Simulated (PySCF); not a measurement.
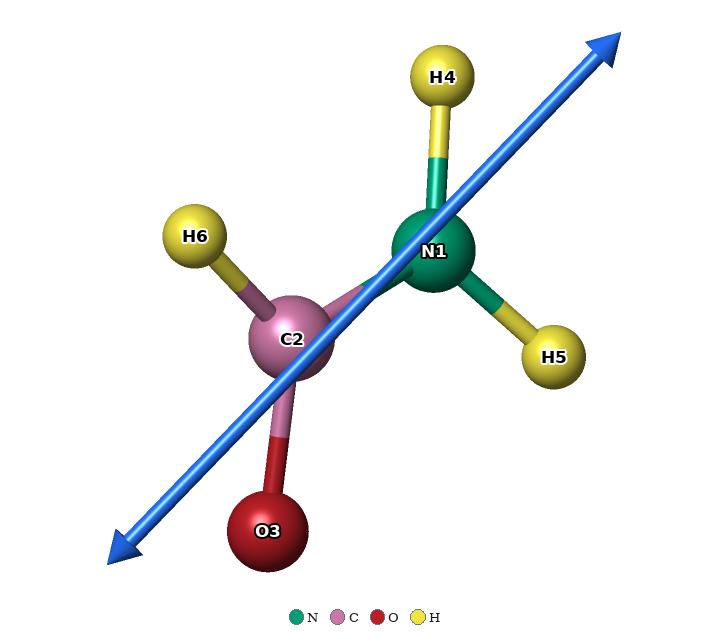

The double arrow shows the direction of the transition dipole to excited singlet state 3 (its length means nothing). Geometry: a distorted geometry made from a computed GFN2-xTB structure, not a minimum. Method: TDDFT B3LYP/def2-SVPD, vertical, gas phase, core orbitals frozen in the response (PySCF 2.14.0).

Where does the transition lie, and how strong is it?

6.25 eV (198 nm), oscillator strength 0.021, mainly HOMO−1 → LUMO+1 (weight 0.76); transition dipole 0.93 D.

Run time: the TDDFT B3LYP/def2-SVPD run behind this (6 atoms in its input) took 2.7 s of wall time on one thread (processor not recorded).
